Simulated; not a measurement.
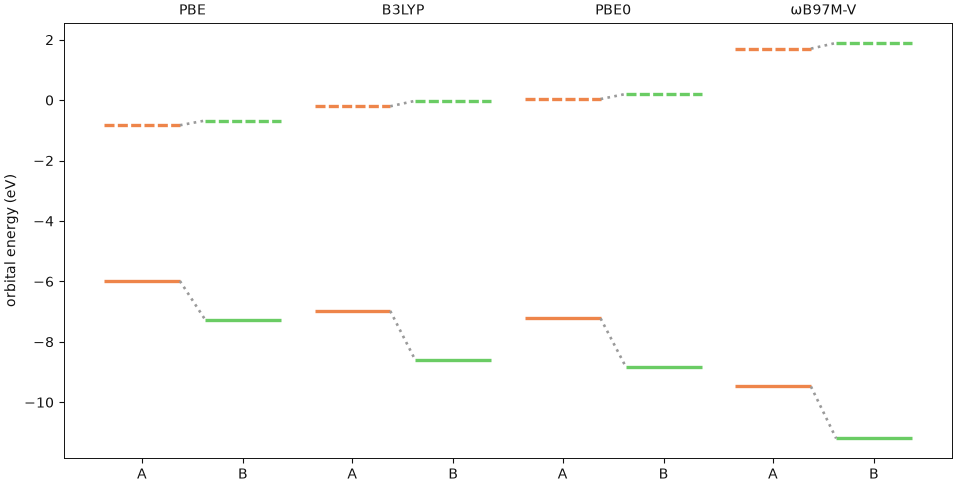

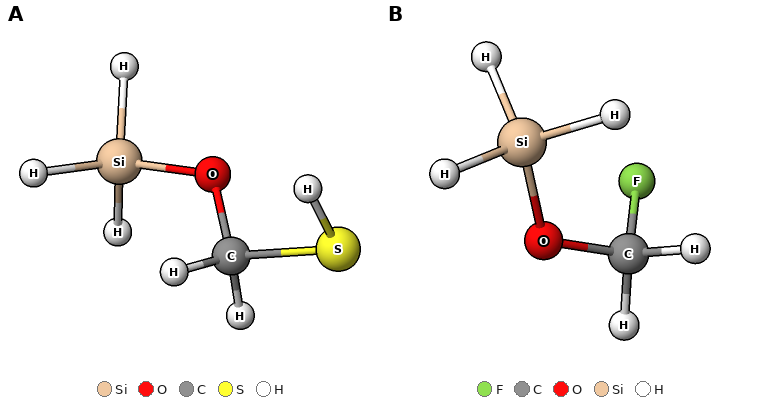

One change: A, CH₆OSSi (SMILES [SiH3]OCS), becomes B, CH₅FOSi (SMILES FCO[SiH3]). SH on C is replaced by F. HOMO (solid) and LUMO (dashed) computed in def2-TZVPP at PBE0-D4/def2-TZVP geometries, both minima by their frequencies, gas phase. Empty levels above zero depend strongly on the basis.

> What does the change do to HOMO and LUMO?

PBE: the HOMO falls by 1.28 eV, the LUMO rises by 0.16 eV, and the separation goes from 5.15 to 6.59 eV. B3LYP: the HOMO falls by 1.64 eV, the LUMO rises by 0.18 eV, and the separation goes from 6.77 to 8.60 eV. PBE0: the HOMO falls by 1.60 eV, the LUMO rises by 0.17 eV, and the separation goes from 7.26 to 9.03 eV. ωB97M-V: the HOMO falls by 1.72 eV, the LUMO rises by 0.19 eV, and the separation goes from 11.18 to 13.09 eV.

> Do the functionals agree on the effect?

They agree on the direction for both levels; the HOMO shift lies between −1.72 and −1.28 eV and the LUMO shift between 0.16 and 0.19 eV, while the separations themselves differ by up to 6.5 eV between functionals.

Known limits of this run: one conformer of each flexible molecule.
